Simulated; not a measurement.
## CH₇FOSi: geometry relaxation

CH₇FOSi, computed with RHF/def2-SVP.

The input holds or restrains some coordinates. It belongs to a series of runs on one base structure; here: pulled along the bonds that form and break, towards end A.

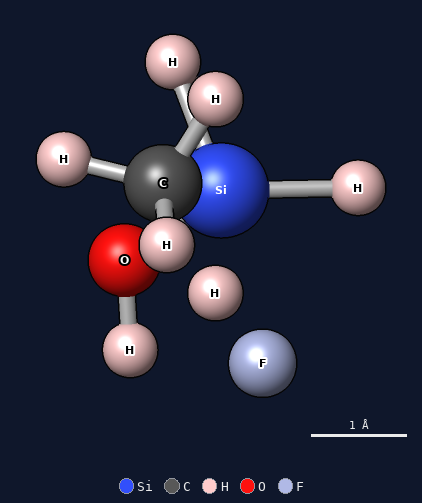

Figure 1. The input geometry (ball-and-stick view, seen at an oblique angle). Bond lengths as drawn: C–H 1.08 to 1.10 Å, H–O 0.96 Å, H–Si 1.45 to 1.47 Å and O–Si 1.62 Å.

### Results in brief

```json
{"quantity": "outcome", "value": "converged under the restraints of the input"}
{"quantity": "total energy", "value": "−13740.5878 eV"}
{"quantity": "mean-field energy", "value": "−13740.5878 eV"}
{"quantity": "largest force (length of the vector) at the end, held atoms and coordinates included", "value": "0.667 eV/Å"}
{"quantity": "hardware", "value": "2 threads of Arm Neoverse V1, 24 GiB of memory available, shared host"}
{"quantity": "wall time", "value": "12 s (CPU time 22 s)"}
{"quantity": "peak memory", "value": "0.17 GiB"}
```

### Input
```yaml
crystal:
  periodic: [false, false, false]
  atoms:
    - { symbol: Si, position_ang: [-0.5343, 0.6967, -0.2968] }
    - { symbol: C, position_ang: [0.3093, -1.3036, -0.1488] }
    - { symbol: H, position_ang: [-0.6588, 0.6009, -1.7562] }
    - { symbol: H, position_ang: [-1.8734, 0.8136, 0.253] }
    - { symbol: O, position_ang: [0.5278, 1.913, -0.3252] }
    - { symbol: H, position_ang: [0.192, -0.4839, 0.9712] }
    - { symbol: F, position_ang: [-0.0818, 0.4786, 1.6436] }
    - { symbol: H, position_ang: [0.667, -1.9786, 0.6361] }
    - { symbol: H, position_ang: [1.1262, -1.2017, -0.8495] }
    - { symbol: H, position_ang: [-0.5092, -1.8257, -0.6243] }
    - { symbol: H, position_ang: [0.8352, 2.2905, 0.4969] }
basis:
  gaussian: { orbitals: def2-SVP }
hamiltonian:
  xc: hf
relax:
  f_tol: 0.15
  max_steps: 25
  restrain:
    - { distance: [0, 6], at: 2.98, k: 30.0 }
    - { distance: [5, 1], at: 2.37, k: 30.0 }
    - { distance: [0, 1], at: 1.87, k: 30.0 }
    - { distance: [5, 6], at: 0.88, k: 30.0 }
```

Command:
```bash
dft run input.yaml --threads 2 --pin off --max-ram 3072MiB --backend cpu --events-out ev --progress --plain --runs-dir out
```

### Output
```
The last accepted step is kept in [file] (removed where the run ends without a failure and the disk answers)
Engine: dft, aarch64-unknown-linux-gnu
Functional definition: HF
  exchange = exact_x
  correlation = 0
1002 factors; integrals over basis functions are off by at most 6.2e-4 eV
mean field evaluation 1: about -13735.0230 eV, gradient 4.0e1 eV
mean field evaluation 2: about -13735.0570 eV, gradient 4.0e1 eV
mean field evaluation 4: about -13738.3336 eV, gradient 3.0e0 eV
mean field evaluation 8: about -13738.3680 eV, gradient 1.4e-4 eV
mean field -13738.36802889 eV, -504.8757128615 hartree, gradient 2.7e-5 eV, S^2 0.000000; 0 other end points of the search recorded, 0 dependent functions left out
the calculation of the forces begins
reference -13738.36802889 eV, -504.8757128615 hartree; 22, 22 occupied and 73, 73 virtual orbitals, 1002 factors
relax step   1: F+E_penalty+E_count = -13738.36802889 eV  Δ(F+E_penalty+E_count) = +0.000e0 eV  max|allowed force component| = 1.086e0 eV/Å  E_restraint = 31.59434624 eV  max|allowed force component, restraints' pulls added| = 2.890e1 eV/Å  Δτ_max = 0.0000 Å  (33 SCF iters, accepted)
  distance Si 0 - F 6 = 2.0044 Å
  distance H 5 - C 1 = 1.3929 Å
  distance Si 0 - C 1 = 2.1760 Å
  distance H 5 - F 6 = 1.2056 Å
these checks for a lower state are left out or cut short: starts, cluster_reference, orbital_swaps, neighbouring_geometries, increment
1002 factors; integrals over basis functions are off by at most 5.1e-4 eV
mean field evaluation 16: about -13738.6328 eV, gradient 1.7e-4 eV
mean field -13738.63284287 eV, -504.8854445957 hartree, gradient 3.1e-5 eV, S^2 0.000000; 0 other end points of the search recorded, 0 dependent functions left out
[... from here on the field's lines of each further geometry are left out, up to the last ...]
relax step   2: F+E_penalty+E_count = -13738.63284287 eV  Δ(F+E_penalty+E_count) = -2.648e-1 eV  max|allowed force component| = 2.945e0 eV/Å  E_restraint = 16.36473639 eV  max|allowed force component, restraints' pulls added| = 2.327e1 eV/Å  Δτ_max = 0.1947 Å  (37 SCF iters, accepted)
relax step   3: F+E_penalty+E_count = -13738.89689341 eV  Δ(F+E_penalty+E_count) = -2.641e-1 eV  max|allowed force component| = 4.710e0 eV/Å  E_restraint = 7.09451670 eV  max|allowed force component, restraints' pulls added| = 1.365e1 eV/Å  Δτ_max = 0.1948 Å  (30 SCF iters, accepted)
relax step   4: F+E_penalty+E_count = -13739.42072086 eV  Δ(F+E_penalty+E_count) = -5.238e-1 eV  max|allowed force component| = 4.038e0 eV/Å  E_restraint = 1.77568797 eV  max|allowed force component, restraints' pulls added| = 9.608e0 eV/Å  Δτ_max = 0.1947 Å  (31 SCF iters, accepted)
relax step   5: F+E_penalty+E_count = -13740.19892235 eV  Δ(F+E_penalty+E_count) = -7.782e-1 eV  max|allowed force component| = 2.108e0 eV/Å  E_restraint = 0.06601886 eV  max|allowed force component, restraints' pulls added| = 1.884e0 eV/Å  Δτ_max = 0.1944 Å  (31 SCF iters, accepted)
relax step   6: F+E_penalty+E_count = -13740.46367188 eV  Δ(F+E_penalty+E_count) = -2.647e-1 eV  max|allowed force component| = 9.144e-1 eV/Å  E_restraint = 0.02008624 eV  max|allowed force component, restraints' pulls added| = 9.214e-1 eV/Å  Δτ_max = 0.2000 Å  (30 SCF iters, accepted)
relax step   7: F+E_penalty+E_count = -13740.54609386 eV  Δ(F+E_penalty+E_count) = -8.242e-2 eV  max|allowed force component| = 7.667e-1 eV/Å  E_restraint = 0.01390177 eV  max|allowed force component, restraints' pulls added| = 8.243e-1 eV/Å  Δτ_max = 0.1880 Å  (31 SCF iters, accepted)
relax step   8: F+E_penalty+E_count = -13740.52658378 eV  Δ(F+E_penalty+E_count) = +1.951e-2 eV  max|allowed force component| = 9.027e-1 eV/Å  E_restraint = 0.00726931 eV  max|allowed force component, restraints' pulls added| = 9.027e-1 eV/Å  Δτ_max = 0.2000 Å  (30 SCF iters, rejected (line search))
the calculation of the forces begins
reference -13740.58776062 eV, -504.9572864980 hartree; 22, 22 occupied and 73, 73 virtual orbitals, 1002 factors
relax step   9: F+E_penalty+E_count = -13740.58776062 eV  Δ(F+E_penalty+E_count) = -4.167e-2 eV  max|allowed force component| = 5.163e-1 eV/Å  E_restraint = 0.00687202 eV  max|allowed force component, restraints' pulls added| = 1.029e-1 eV/Å  Δτ_max = 0.0999 Å  (31 SCF iters, accepted)
```

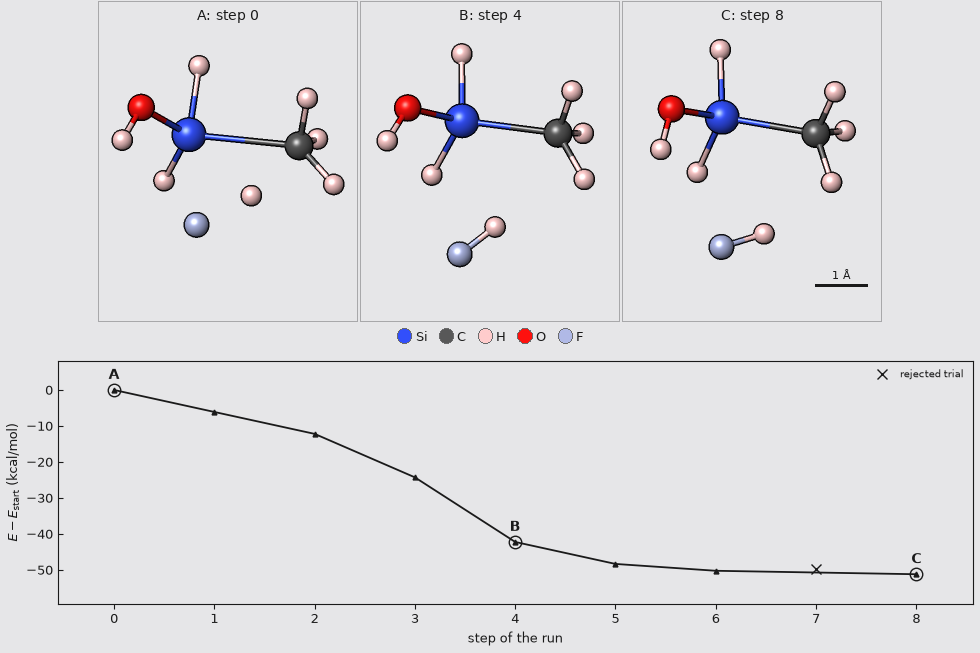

Figure 2. Frames of the restrained relaxation (ball-and-stick view, seen at a tilt) above the curves, on which the letters mark them (the first geometry is step 0 here and step 1 in the log).

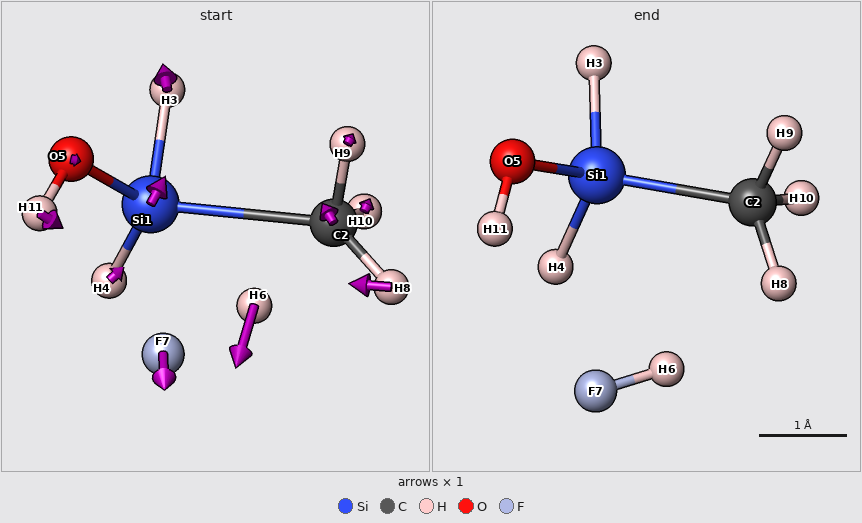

Figure 3. Before (left) and after (right) the restrained relaxation, at one scale (ball-and-stick view, seen at a tilt). The pink arrows give the displacements, at true length. After 8 geometry steps the energy has fallen by 51.2 kcal/mol. Largest force component: 1.1 eV/Å at the start, 0.52 eV/Å at the end. The line search rejected the trial step at point 7 (counted from 0) and went back. The atom that moves furthest after the best rigid fit is H6 (0.87 Å). Largest moves by element: H 0.87 Å, F 0.67 Å, Si 0.40 Å, C 0.31 Å, O 0.13 Å. Among the contacts that change: H6–F7 1.206 → 0.897 Å, Si1–C2 2.176 → 1.880 Å, Si1–O5 1.615 → 1.648 Å, Si1–H4 1.452 → 1.480 Å. New bonds form: H6–F7 (1.21 → 0.90 Å). Among the angles that change: Si1–C2–H8 137.9° → 120.3°, C2–Si1–H3 92.3° → 106.1°, H4–Si1–O5 123.5° → 111.8°. (Atoms are counted from 1 in the order of the input.)

```
  distance Si 0 - F 6 = 2.9865 Å
  distance H 5 - C 1 = 2.3767 Å
  distance Si 0 - C 1 = 1.8796 Å
  distance H 5 - F 6 = 0.8967 Å
1002 factors; integrals over basis functions are off by at most 6.2e-4 eV
mean field -13740.58776062 eV, -504.9572864980 hartree, gradient 1.6e-5 eV, S^2 0.000000; 1 other end points of the search recorded, 0 dependent functions left out
the calculation of the forces begins
reference -13740.58776062 eV, -504.9572864980 hartree; 22, 22 occupied and 73, 73 virtual orbitals, 1002 factors
Total energy: -13740.58776062 eV, -504.9572864980 hartree
Atom 0 at    -0.507088     0.546999    -0.682726 Å, force    -0.133917     0.294727    -0.214092 eV/Å
Atom 1 at     0.220208    -1.161763    -0.392771 Å, force     0.093384    -0.397718    -0.132483 eV/Å
Atom 2 at    -0.772598     0.638761    -2.132353 Å, force    -0.003889    -0.010901     0.000228 eV/Å
Atom 3 at    -1.785032     0.665901     0.055221 Å, force    -0.014381     0.007681     0.017296 eV/Å
Atom 4 at     0.522474     1.783501    -0.325169 Å, force     0.005322    -0.033494     0.049458 eV/Å
Atom 5 at     0.282475    -0.295031     1.819357 Å, force     0.047165    -0.401755    -0.020880 eV/Å
Atom 6 at     0.246999     0.512833     2.206845 Å, force     0.014126     0.516269     0.421409 eV/Å
Atom 7 at     0.446541    -1.500453     0.624091 Å, force    -0.027946     0.039080    -0.102882 eV/Å
Atom 8 at     1.145121    -1.265763    -0.967598 Å, force    -0.031953    -0.004105     0.028902 eV/Å
Atom 9 at    -0.495609    -1.888927    -0.791777 Å, force     0.062450     0.005925    -0.007235 eV/Å
Atom 10 at     0.696508     1.963740     0.586880 Å, force    -0.010360    -0.015709    -0.039721 eV/Å
Dipole moment:     0.018208    -0.504090     0.134287 e Å
```

### Trajectory as extended XYZ (Å, eV, eV/Å), 9 frames, from step=1 to step=9
```
11
Properties=species:S:1:pos:R:3:forces:R:3 step=1 energy=-13738.36803
Si   -0.5343    0.6967   -0.2968    0.0213  -0.5600  -0.0268
C     0.3093   -1.3036   -0.1488   -0.1622   0.6811   0.4759
H    -0.6588    0.6009   -1.7562   -0.2256  -0.5889  -0.1957
H    -1.8734    0.8136    0.2530   -0.3862  -0.0560  -0.1249
O     0.5278    1.9130   -0.3252    0.8779   1.0864   0.8236
H     0.1920   -0.4839    0.9712   -0.2945   0.5123  -0.1185
F    -0.0818    0.4786    1.6436    0.5259  -0.8942  -0.2366
H     0.6670   -1.9786    0.6361   -0.0166   0.0646   0.1898
H     1.1262   -1.2017   -0.8495    0.2329   0.1650  -0.1824
H    -0.5092   -1.8257   -0.6243   -0.3548  -0.0872  -0.1054
H     0.8352    2.2905    0.4969   -0.2180  -0.3230  -0.4990
11
Properties=species:S:1:pos:R:3:forces:R:3 step=2 energy=-13738.63284
Si   -0.5323    0.6540   -0.4123    0.4361  -0.4791   1.4947
C     0.2975   -1.3203   -0.2462   -0.1144   1.7690   2.9449
H    -0.6624    0.5932   -1.7844   -0.5191  -0.4028  -2.3316
H    -1.8678    0.8086    0.2436    0.4857  -0.1689  -0.3301
O     0.5274    1.9100   -0.3300    0.1963   0.1373   0.7560
H     0.1707   -0.3623    1.1218   -0.4634   2.1781   2.6379
F    -0.0346    0.4398    1.7991    0.9878  -2.6709  -1.5458
H     0.6596   -1.9659    0.6213   -0.5796   1.2236  -0.6683
H     1.1375   -1.2020   -0.8683    0.9321  -0.1470  -1.3471
H    -0.5238   -1.8368   -0.6405   -1.0521  -1.0324  -1.1833
H     0.8282    2.2815    0.4961   -0.3094  -0.4069  -0.4272
11
Properties=species:S:1:pos:R:3:forces:R:3 step=3 energy=-13738.89689
Si   -0.5298    0.6054   -0.5209    0.9738   0.1827   4.7105
C     0.2816   -1.3162   -0.3236    0.1492   1.9454   4.3877
H    -0.6698    0.5911   -1.8246   -0.8025  -0.2031  -4.6134
H    -1.8563    0.8057    0.2386    0.9965  -0.3474  -0.7490
O     0.5230    1.9024   -0.3271   -0.3527  -0.7068   0.1598
H     0.1590   -0.2584    1.2861    0.2305  -0.3031   0.8128
F     0.0066    0.3947    1.9153    0.2480  -0.0495   0.5464
H     0.6495   -1.9444    0.6085   -0.9507   1.8883  -1.3831
H     1.1497   -1.2050   -0.8883    1.2258  -0.3799  -1.8992
H    -0.5376   -1.8517   -0.6587   -1.3276  -1.5399  -1.7020
H     0.8240    2.2761    0.4947   -0.3903  -0.4867  -0.2705
11
Properties=species:S:1:pos:R:3:forces:R:3 step=4 energy=-13739.42072
Si   -0.5143    0.5465   -0.5778    0.7451   1.1087   3.3282
C     0.2592   -1.2861   -0.3868    0.3893   0.9242   4.0385
H    -0.6898    0.5883   -1.9308   -0.6040  -0.0455  -2.7028
H    -1.8252    0.7944    0.2164    1.0273  -0.5437  -0.7810
O     0.5129    1.8794   -0.3261   -0.4559  -1.1680  -0.1777
H     0.1644   -0.1898    1.4682    0.6034  -2.3005  -1.5939
F     0.0442    0.3919    2.1029   -0.2771   2.0274   2.4114
H     0.6228   -1.8903    0.5723   -0.9977   1.9655  -1.4513
H     1.1703   -1.2160   -0.9294    0.4206  -0.5013  -1.4946
H    -0.5590   -1.8829   -0.6969   -0.4371  -0.9459  -1.4265
H     0.8144    2.2645    0.4881   -0.4139  -0.5208  -0.1502
11
Properties=species:S:1:pos:R:3:forces:R:3 step=5 energy=-13740.19892
Si   -0.5006    0.5118   -0.6027    0.7085   1.4003   0.6410
C     0.2358   -1.2353   -0.4148    0.5511  -0.3757   2.1078
H    -0.7271    0.5903   -2.0210   -0.3064  -0.0586  -0.7674
H    -1.7505    0.7365    0.1600    0.0127  -0.3230  -0.0602
O     0.5202    1.8224   -0.3339   -0.1759  -0.8135  -0.1448
H     0.1914   -0.1822    1.6606    0.2905  -1.0919  -0.5464
F     0.0706    0.4368    2.2839   -0.0978   0.9395   0.9523
H     0.5677   -1.7644    0.5409   -0.5870   1.2231  -0.7215
H     1.1570   -1.2372   -0.9936   -0.2428  -0.3054  -0.6693
H    -0.5517   -1.9004   -0.7622    0.1799  -0.1668  -0.7393
H     0.7870    2.2215    0.4827   -0.3329  -0.4280  -0.0524
11
Properties=species:S:1:pos:R:3:forces:R:3 step=6 energy=-13740.46367
Si   -0.4970    0.5407   -0.6521    0.1746   0.3097   0.5413
C     0.1990   -1.2042   -0.4015    0.6051  -0.2531   0.9144
H    -0.6889    0.5870   -2.0961   -0.1449   0.1790  -0.3333
H    -1.7779    0.6222    0.0823   -0.0783   0.1280  -0.0951
O     0.5066    1.8076   -0.2687   -0.1533  -0.4466  -0.4976
H     0.2829   -0.1740    1.7076    0.1637  -0.9098  -0.3609
F     0.1983    0.5396    2.2332   -0.0461   0.8259   0.7499
H     0.5017   -1.6517    0.5806   -0.3544   0.6725  -0.5239
H     1.1035   -1.2515   -1.0087   -0.0374  -0.2719  -0.2485
H    -0.5566   -1.8921   -0.7838    0.0547  -0.0441  -0.2905
H     0.7285    2.0763    0.6071   -0.1836  -0.1896   0.1442
11
Properties=species:S:1:pos:R:3:forces:R:3 step=7 energy=-13740.54609
Si   -0.5044    0.5536   -0.6771    0.1651   0.2625   0.1952
C     0.2134   -1.1688   -0.3972    0.3451  -0.3351   0.7592
H    -0.7066    0.6042   -2.1326   -0.1108   0.1266  -0.0963
H    -1.7958    0.6538    0.0407   -0.0172   0.0664  -0.0488
O     0.5104    1.8037   -0.3032   -0.0729  -0.1357  -0.3128
H     0.2497   -0.3258    1.8135    0.0206   0.1173   0.1974
F     0.2324    0.4856    2.2136    0.0192   0.0020   0.1902
H     0.5284   -1.5177    0.6186   -0.2451   0.3303  -0.7667
H     1.0977   -1.2658   -1.0308   -0.0348  -0.1550  -0.0464
H    -0.5448   -1.8838   -0.7258    0.0776  -0.0768  -0.1465
H     0.7196    2.0607    0.5805   -0.1468  -0.2025   0.0757
11
Properties=species:S:1:pos:R:3:forces:R:3 step=8 energy=-13740.52658 accepted=F
Si   -0.4838    0.5402   -0.6492   -0.6120  -0.0445  -0.8864
C     0.2454   -1.1721   -0.4016   -0.0584  -0.5346  -0.5218
H    -0.8573    0.6527   -2.0712   -0.0625  -0.1699  -0.0996
H    -1.7111    0.7121    0.1669    0.1097  -0.0539   0.0234
O     0.5881    1.7527   -0.4200    0.2094   0.4035   0.9027
H     0.2999   -0.2837    1.8073    0.1294  -0.3931   0.0043
F     0.1468    0.4714    2.2663    0.0097   0.4966   0.3122
H     0.3573   -1.5388    0.6169    0.0536  -0.1452   0.1161
H     1.2177   -1.2822   -0.9058   -0.2483   0.1576   0.1765
H    -0.4456   -1.8748   -0.8993    0.2092   0.1498   0.2109
H     0.6426    2.0224    0.4896    0.2600   0.1337  -0.2383
11
Properties=species:S:1:pos:R:3:forces:R:3 step=9 energy=-13740.58776
Si   -0.5071    0.5470   -0.6827   -0.1339   0.2947  -0.2141
C     0.2202   -1.1618   -0.3928    0.0934  -0.3977  -0.1325
H    -0.7726    0.6388   -2.1324   -0.0039  -0.0109   0.0002
H    -1.7850    0.6659    0.0552   -0.0144   0.0077   0.0173
O     0.5225    1.7835   -0.3252    0.0053  -0.0335   0.0495
H     0.2825   -0.2950    1.8194    0.0472  -0.4018  -0.0209
F     0.2470    0.5128    2.2068    0.0141   0.5163   0.4214
H     0.4465   -1.5005    0.6241   -0.0279   0.0391  -0.1029
H     1.1451   -1.2658   -0.9676   -0.0320  -0.0041   0.0289
H    -0.4956   -1.8889   -0.7918    0.0624   0.0059  -0.0072
H     0.6965    1.9637    0.5869   -0.0104  -0.0157  -0.0397
```
